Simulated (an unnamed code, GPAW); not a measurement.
# A Ag chain with a Zn atom bridging one bond: relaxation, then transmission at several levels, part 2 of 4

Wanted: T(E) of a Ag chain with a Zn atom bridging one bond at a relaxed geometry in two programs, beside the unrelaxed structure.

GPAW 26.7.0 and the unnamed code; unnamed-code plane waves; relaxation of the junction with the lead ends held (the session's first sound run).

So far. Step 2 (Relaxing the atoms): The relaxation lowered the energy of the cell by 0.0769 eV.

**3. Plane-wave reference (PBE)**

A plane-wave run comes first: its basis does not favour the atoms, so it serves as the reference for the orbital bases.

This step: unnamed-code plane waves; Landauer transmission by layers, zero bias (unnamed code).

The input, input.yaml:

```yaml
crystal:
  lattice:
    - [9.0, 0.0, 0.0]
    - [0.0, 9.0, 0.0]
    - [0.0, 0.0, 37.44]
  atoms:
    - { symbol: Ag, position: [0.5, 0.5, 0.0355235043] }
    - { symbol: Ag, position: [0.5, 0.5, 0.1065705128] }
    - { symbol: Ag, position: [0.5, 0.5, 0.1776175214] }
    - { symbol: Ag, position: [0.5, 0.5, 0.2486645299] }
    - { symbol: Ag, position: [0.5, 0.5, 0.3197115385] }
    - { symbol: Ag, position: [0.43949532, 0.496468264, 0.3918670883] }
    - { symbol: Ag, position: [0.5164941357, 0.4989733153, 0.4611698562] }
    - { symbol: Zn, position: [0.7566473657, 0.5059929854, 0.500112485] }
    - { symbol: Ag, position: [0.5158127766, 0.4983812744, 0.5387708411] }
    - { symbol: Ag, position: [0.4394560236, 0.4973275816, 0.6081138782] }
    - { symbol: Ag, position: [0.5, 0.5, 0.6802884615] }
    - { symbol: Ag, position: [0.5, 0.5, 0.7513354701] }
    - { symbol: Ag, position: [0.5, 0.5, 0.8223824786] }
    - { symbol: Ag, position: [0.5, 0.5, 0.8934294872] }
    - { symbol: Ag, position: [0.5, 0.5, 0.9644764957] }
kpoints:
  mp_grid: { grid: [1, 1, 2] }
hamiltonian:
  xc: pbe
scf:
  occupations: { method: fermi_dirac, width: 0.1 }
output:
  transmission:
    leads: [[0, 1]]
    e_range: [-2, 2]
    de: 0.025
    kmesh: [1, 1]
    reduced_basis: true
  write_potential: true
  write_density: true
  volumetric_format: npy
```

Launch:

```console
dft run input.yaml --threads 4 --pin off --max-ram 8192MiB --backend cpu --events-out ev --progress --plain --runs-dir out
```

Numbers of over 12 decimals in the logs are rounded to 6 here.

Log:

```text
[...]
Crystal: 15 atoms, lattice volume = 3032.640 Å³
Basis set: ecut = 420 eV, 59161 PW (Γ)
Bands: 167, of which v1, the nominal top of the filled ones, is band 139 counted from 1 (138 counted from 0)
Symmetry: 1 space group operations
[...]
k-points: 2
[...]
SCF iter   1: F=—  HF=-109567.325803 eV  |F-HF|=—  |Δ(HF+E_count)|=         —  Δρ=1.66e-3  dr2=1.09e0  ethr=1.77e-3  ⟨swp⟩=10.5  Hψ=1591  notcnv=0  defer=4
[...]
SCF iter  10: F=-109567.268129 eV  HF=-109567.268129 eV  |F-HF|=2.11e-8  |Δ(HF+E_count)|=   1.55e-7  Δρ=1.19e-6  dr2=6.68e-8  ethr=3.60e-11  ⟨swp⟩=15.0  Hψ=1773  notcnv=0
SCF 1 converged in 10 iterations: F = -109567.268129 eV  dr2 = 6.68e-8
[...]
transmission: 47 of 282 steps passed
transmission: 94 of 282 steps passed
[...]
transmission: 282 of 282 steps passed
WARN: The output density's exchange-correlation potential varies sharply where the density is thin. Do not read a vacuum level from v_tot or v_xc, or from such a field of the output density. On a cell that repeats whose density bears no net charge and no dipole along the vacuum's axis use v_es (v_loc + v_h of the components); under efield.dipole_correction with no amplitude use v_es + v_field, which holds any externa [...]
SCF converged after 10 iterations
Free energy (F): -109567.268129 eV
[...]
Internal energy: -109567.062494 eV  (E = F + TS)
E sigma→0 (E₀):  -109567.165311 eV
Entropy (-TS):   -0.205635 eV (-13.709 meV/atom)
Fermi energy:    -3.100875 eV
[...]
--- Band table (eV) ---
  k-point 0: bands = [... 135 lower, -3.9750, -3.7215, -3.5537, -3.2702, -2.8662, -2.6744, -1.8615, -1.8091, ... 24 higher]
  k-point 1: bands = [... 135 lower, -3.9019, -3.7943, -3.5079, -3.2462, -3.0032, -2.3912, -2.2865, -1.3231, ... 24 higher]
--- Transmission ---
  basis      : 717 plane waves across, 47 finite elements along
  points     : 1, standing for a mesh of 1 x 1
  filling    : by the input's occupations and mesh, since the crystals that have channels conduct as metals do. If one of these is a semiconductor, that mesh has misplaced its level
  energies   : 161 from -2.000000 to 2.000000 eV about the Fermi level, 0.025000 eV apart; the leads are filled to 0.000000 eV, and channels, transmission and decay are at 0.000000 eV
  crystal 0  : Ag1, at the sites [0, 1], period 2.6600 Å, over 26.60 Å; its Hamiltonian steps by up to 4.4 meV
    offset         : up to 0.0000 Å between an atom of the period and one for which it stands
    filled         : 7.0 meV over the level at which it is neutral
    channels       : 1.000000e0 a spin
    conductance    : 9.5655e13 S/m² at 300 K; may be off by some 0.0 % by where its bands' edges are placed, 0.0 % from the distance to neutral
  junction   : crystal 0 to crystal 0, 0.70 to 35.48 Å
    transmission   : 1.421125e-1 a spin
    error estimate : 1.496076e-5 a spin from the reduction of the transverse basis, at the most 1.530601e-3 at -1.100000 eV
    conductance    : 1.3807e13 S/m² at 300 K (1.3806e13 on every other energy)
    error estimate : 0.0 % from the energy spacing and 0.0 % from band edges of the leads and from resonances (wavevectors taken as independent; lower de), 0.0 % from the reduction of the transverse basis, 6.3 % from the steps of its leads' Hamiltonians or their offsets (lay more layers), 4.9 % from the distance to neutral
    resistance     : 6.1974e-2 Ω µm² beyond half of each lead's own
```

Wall time 82 s (4 threads of Intel Xeon Platinum 8488C (Sapphire Rapids), shared host); peak memory 4.6 GiB.

In the SCF lines HF is the Harris–Foulkes energy and dr2 the Hartree energy of the density residual, in eV; the loop may stop once dr2 is under the threshold and the program's other checks hold. Hψ counts applications of the Hamiltonian.

Numbers from this step:

| Item | Value |
| --- | --- |
| free energy | -109567.2681 eV |
| lead level | 0 eV from the Fermi level |
| transmission at the Fermi level (one spin) | 0.1421 |
| open channels of the lead at the Fermi level (one spin) | 1 |
| step of the potential along the lead | 4.4 meV |
| offset of the lead | 0 Å |
| filling of the lead less its bulk value, in size | 7 meV |
| conductance | 0.1443 G₀ |

One spin. Transmission, zone mean against energy, zero at the Fermi level:

```
energy (eV)  transmission, zone mean
    -2.0000                  0.00595
    -1.7500                        0
    -1.5000                        0
    -1.2500                        0
    -1.1000                    0.898
    -1.0000                    0.582
    -0.7500                    0.366
    -0.5000                    0.137
    -0.2500                   4.5e-4
     0.0000                    0.142
     0.2500                    0.424
     0.5000                    0.686
     0.7500                    0.873
     1.0000                    0.954
     1.2500                    0.976
     1.3750                    0.978
     1.5000                    0.976
     1.7500                    0.961
     2.0000                    0.921
```

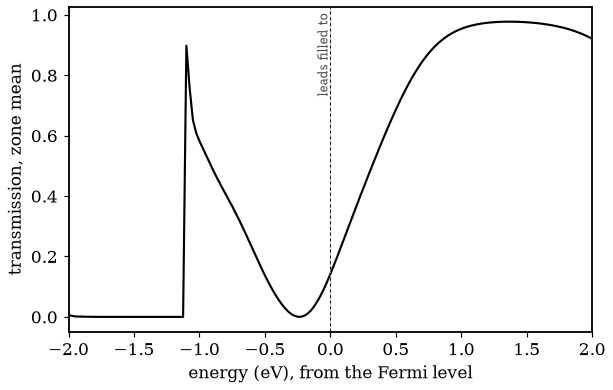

Transmission, zone mean against energy.

One spin. Open channels, zone mean against energy, zero at the Fermi level:

```
energy (eV)  open channels, zone mean
     -2.000                         3
     -1.500                         0
     -1.000                         1
     -0.500                         1
      0.000                         1
      0.500                         1
      1.000                         1
      1.500                         1
      2.000                         1
```

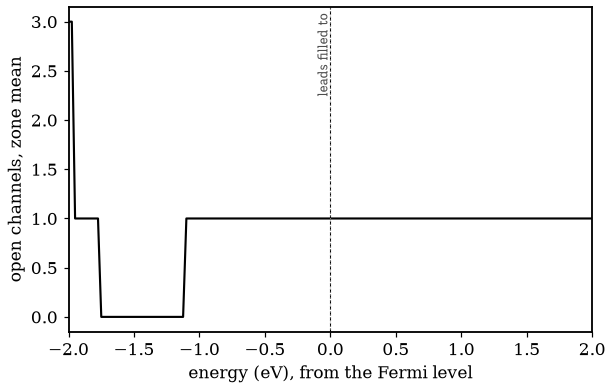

Open channels, zone mean, plotted against energy.

Crystal 0, spin -, k parallel (0, 0); distinct values, listed up to 1.5 1/Å. Table of Im kz of the slowest decaying states by energy, zero at the Fermi level:

```
energy (eV)  decay 1 (Å⁻¹)  decay 2 (Å⁻¹)  decay 3 (Å⁻¹)  decay 4 (Å⁻¹)
    -2.0000          0.585          0.774          0.774           1.34
    -1.7500         0.0409          0.219          0.219          0.494
    -1.5000          0.250          0.312          0.312          0.384
    -1.2500          0.232          0.352          0.373          0.373
    -1.0000          0.416          0.416          0.430           1.09
    -0.7500          0.448          0.496           1.14           1.14
    -0.5000          0.472          0.472          0.553           1.17
    -0.2500          0.489          0.603           1.15           1.19
     0.0000            0.5          0.500          0.646           1.12
     0.2500          0.506          0.685           1.08           1.15
     0.5000          0.507          0.719           1.05           1.12
     0.7500          0.503          0.749           1.02           1.10
     1.0000          0.495          0.776          0.986           1.08
     1.2500          0.481          0.800          0.951           1.06
     1.5000          0.463          0.821          0.914           1.03
     1.7500          0.439          0.841          0.876           1.01
     2.0000          0.408          0.836          0.858          0.978
```

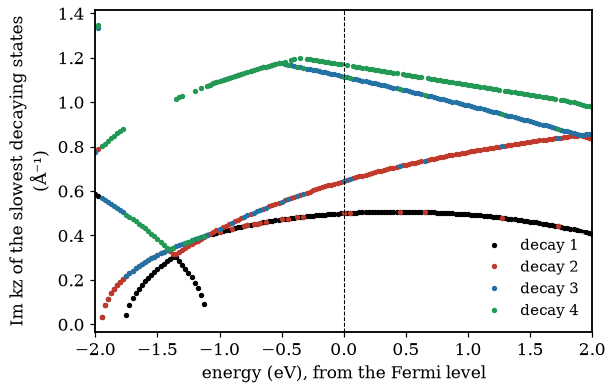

Im kz of the slowest decaying states against energy.

Crystal 0, spin -, k parallel (0, 0). Re kz of states that move upwards against energy, zero at the Fermi level:

```
energy (eV)  channel 1 (Å⁻¹)  channel 2 (Å⁻¹)  channel 3 (Å⁻¹)
    -2.0000           -0.108           -0.108            0.939
    -1.7500                -                -                -
    -1.5000                -                -                -
    -1.2500                -                -                -
    -1.0000            0.191                -                -
    -0.7500            0.350                -                -
    -0.5000            0.451                -                -
    -0.2500            0.528                -                -
     0.0000            0.592                -                -
     0.2500            0.647                -                -
     0.5000            0.695                -                -
     0.7500            0.739                -                -
     1.0000            0.779                -                -
     1.2500            0.816                -                -
     1.5000            0.850                -                -
     1.7500            0.883                -                -
     2.0000            0.915                -                -
```

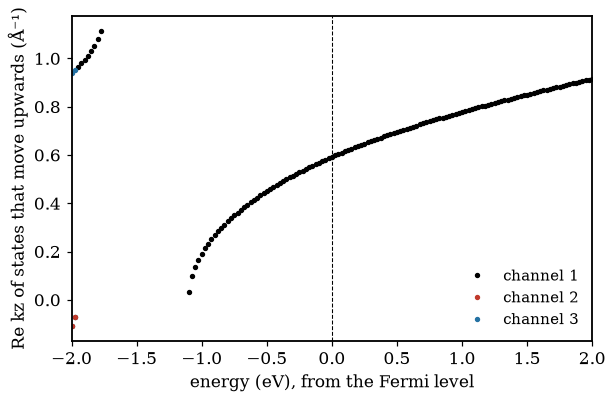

Re kz of states that move upwards, plotted against energy.

The electrostatic potential energy of an electron (with the applied field's), less the Fermi level, planar mean oscillates, so the rows of the table below give means over windows of 2.63 Å about each position, cut where the curve ends. Its maxima inside the range that stand out by 2 % of the span (Å: eV): 2.6: 4.82, 5.3: 4.83, 8.0: 4.79, 10.7: 4.78, 13.3: 4.63, 15.9: 4.45, 18.0: 3.03, 19.5: 3.01, 21.5: 4.45, 24.1: 4.63, 26.8: 4.78, 29.4: 4.79, 32.2: 4.83, 34.8: 4.82. Its first 14 minima: 1.3: 3.55, 3.9: 3.55, 6.7: 3.54, 9.4: 3.52, 12.0: 3.42, 14.6: 3.31, 17.4: 2.83, 18.7: 2.71, 20.0: 2.82, 22.8: 3.31, 25.4: 3.42, 28.1: 3.52, 30.7: 3.54, 33.5: 3.55.

Electrostatic potential energy of an electron (with the applied field's), less the Fermi level, planar mean against z; means over each step:

```
z (Å)  electrostatic potential energy of an electron (with the applied field's), less the Fermi level, planar mean (eV)
 1.31                                                                                                              4.21
 3.94                                                                                                              4.20
 6.57                                                                                                              4.19
 9.21                                                                                                              4.17
11.83                                                                                                              4.09
14.46                                                                                                              3.96
17.09                                                                                                              3.41
19.73                                                                                                              3.03
22.36                                                                                                              3.91
24.98                                                                                                              4.06
27.61                                                                                                              4.17
30.25                                                                                                              4.19
32.88                                                                                                              4.21
35.50                                                                                                              4.21
```

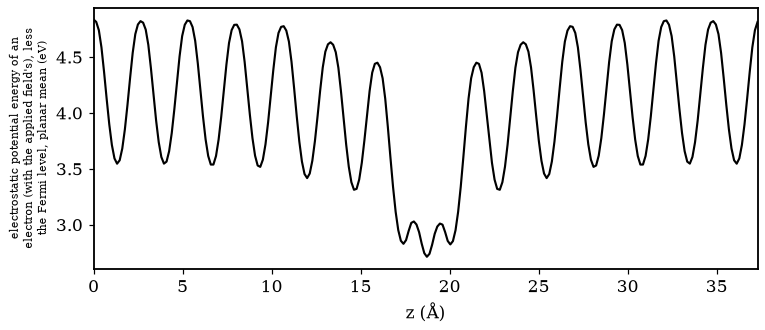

Electrostatic potential energy of an electron (with the applied field's), less the Fermi level, planar mean, plotted against z.

The valence density, planar mean oscillates, so the rows of the table below give means over windows of 2.63 Å about each position, cut where the curve ends. Its first 14 maxima inside the range that stand out by 2 % of the span (Å: e/Å³): 1.3: 0.235, 3.9: 0.234, 6.6: 0.231, 9.4: 0.233, 12.0: 0.235, 14.6: 0.234, 17.3: 0.237, 18.7: 0.205, 20.2: 0.237, 22.8: 0.234, 25.4: 0.235, 28.1: 0.233, 30.9: 0.231, 33.5: 0.234. Its minima: 2.6: 0.0112, 5.3: 0.0114, 8.0: 0.0113, 10.7: 0.0115, 13.3: 0.0103, 15.9: 0.0130, 18.1: 0.0520, 19.3: 0.0530, 21.5: 0.0130, 24.1: 0.0103, 26.8: 0.0115, 29.4: 0.0113, 32.2: 0.0114, 34.8: 0.0112.

The valence density, planar mean by z; means over each step:

```
z (Å)  valence density, planar mean (e/Å³)
 1.31                               0.0891
 3.94                               0.0891
 6.57                               0.0891
 9.21                               0.0891
11.83                               0.0890
14.46                               0.0892
17.09                               0.0989
19.73                                0.133
22.36                               0.0899
24.98                               0.0884
27.61                               0.0890
30.25                               0.0888
32.88                               0.0888
35.50                               0.0887
```

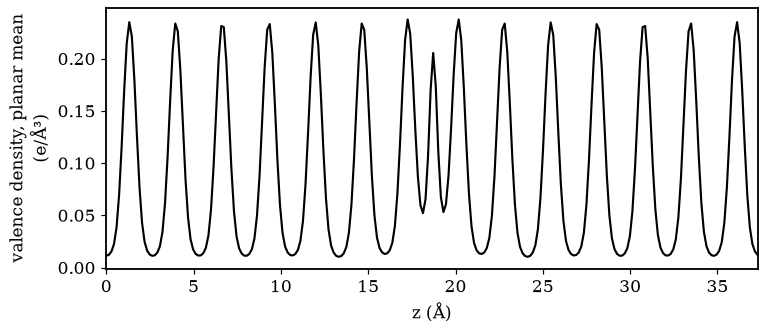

Valence density, planar mean, plotted against z.

The largest of the program's own error estimates on the conductance is 6.3 %. T at the Fermi level is 0.142 of 1 open channels a spin.

(Continued in part 3 of 4.)

[Logs are printed without paths, hosts, clocks, repeated set-up lines and the standing remarks that a program may print on its own settings, such as how far it seeks lower states.]

[Hosts, paths, dates, database ids (printed as entryN), source tags and the programs' standing remarks are cut or masked in the printed files.]
